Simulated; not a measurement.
# BFH5P: the cost of one run

Program: an electronic-structure code. Level of theory: RHF/def2-SVP. These are calculated values, not measurements.

## Step 1: Starting point

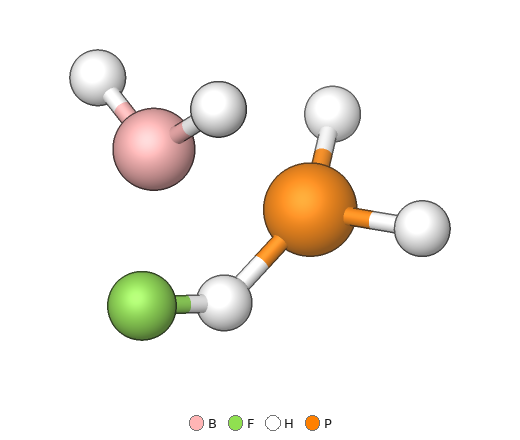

Start, viewed from a chosen angle; boron pink, fluorine green, hydrogen white, phosphorus orange.

As a file:

```xyz
8

B     0.0000    0.0000    0.0000
F     0.0000    0.0000    1.6700
H     1.0305    0.0000   -0.5950
H    -1.0305    0.0000   -0.5950
P     0.0924   -2.0952    0.6969
H    -0.6759   -2.9172   -0.1694
H     1.4420   -2.5368    0.6936
H     0.0470   -1.0662    1.6663
```

## Step 2: A restrained relaxation towards end A

Springs on the bonds that form and break draw the guess towards this end; the thresholds are loose.

Contents of input.yaml:

```yaml
crystal:
  periodic: [false, false, false]
  atoms:
    - { symbol: B, position_ang: [0.0, 0.0, 0.0] }
    - { symbol: F, position_ang: [0.0, 0.0, 1.67] }
    - { symbol: H, position_ang: [1.0305, 0.0, -0.595] }
    - { symbol: H, position_ang: [-1.0305, 0.0, -0.595] }
    - { symbol: P, position_ang: [0.0924, -2.0952, 0.6969] }
    - { symbol: H, position_ang: [-0.6759, -2.9172, -0.1694] }
    - { symbol: H, position_ang: [1.442, -2.5368, 0.6936] }
    - { symbol: H, position_ang: [0.047, -1.0662, 1.6663] }
basis:
  gaussian: { orbitals: def2-SVP }
hamiltonian:
  xc: hf
relax:
  f_tol: 0.15
  max_steps: 25
  restrain:
    - { distance: [0, 4], at: 3.11, k: 30.0 }
    - { distance: [7, 1], at: 2.12, k: 30.0 }
    - { distance: [0, 1], at: 1.32, k: 30.0 }
    - { distance: [7, 4], at: 1.42, k: 30.0 }
```

On the command line:

```console
$ dft run input.yaml --threads 1 --pin off --max-ram 2048MiB --backend cpu --events-out ev --progress --plain --runs-dir out
```

Q: Estimate wall time and peak memory on 1 thread of Arm Neoverse N1, shared host.

About 15 s, with a peak of 0.12 GiB.
